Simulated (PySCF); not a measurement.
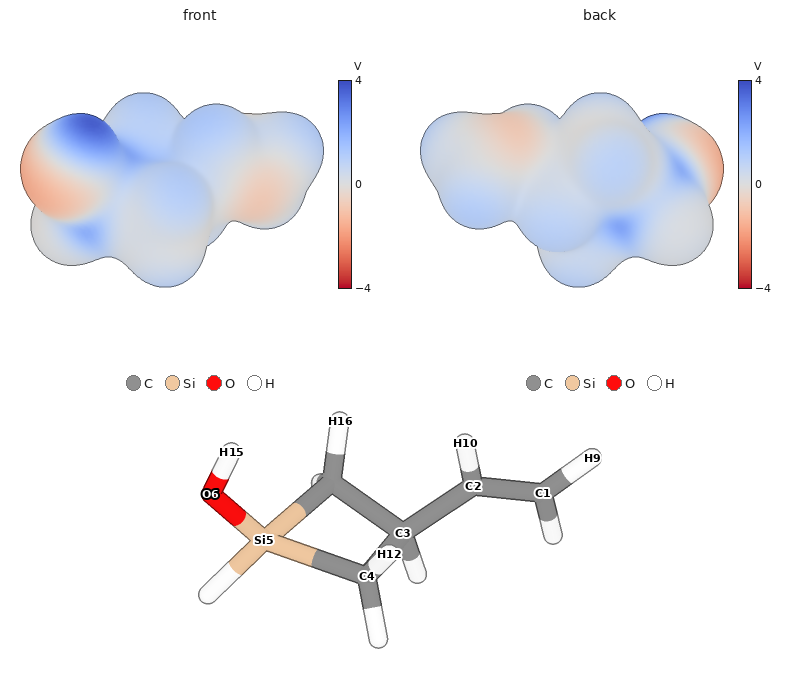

*C5H10OSi. The molecular electrostatic potential painted on the density surface at 0.004 e/bohr³, seen from the front and from behind; the colour scale runs from red (negative) to blue (positive). The bare structure is drawn below in the same view.*

Geometry: GFN2-xTB.

These are results of CAM-B3LYP/def2-SVPD, SCF density, gas phase in PySCF 2.14.0, not measurements.

```xyz
17

C     2.8125   -0.0892    0.4846
C     1.5095   -0.2154    0.6587
C     0.4817    0.0081   -0.3931
C    -0.4564   -1.2074   -0.6167
Si   -1.9990   -0.0813   -0.5547
O    -3.2132   -0.4046    0.4806
C    -0.5786    1.0736   -0.0094
H     3.2305    0.1970   -0.4671
H     3.5181   -0.2628    1.2798
H     1.1171   -0.5019    1.6279
H     0.9661    0.2851   -1.3307
H    -0.3806   -1.9223    0.2034
H    -0.2375   -1.7517   -1.5317
H    -2.7326    0.1988   -1.7763
H    -3.0525   -0.5979    1.4011
H    -0.5539    1.2896    1.0594
H    -0.4381    2.0193   -0.5258
```

Which sites attract a positive test charge, and which a negative one?

Answer. A positive charge is drawn to the negative regions and a negative charge to the positive ones. The most negative region (about −1.5 V, or −35 kcal/mol for a unit charge) lies over O6, the most positive (about +3.4 V, or +78 kcal/mol for a unit charge) over H15. O6 is a likely acceptor of a hydrogen bond.

The TDDFT CAM-B3LYP/def2-SVPD run behind this (17 atoms in its input) took 1.8 min on one thread of Arm Neoverse N1, with a peak memory of 1.1 GiB. The host was shared, so the time is rough.
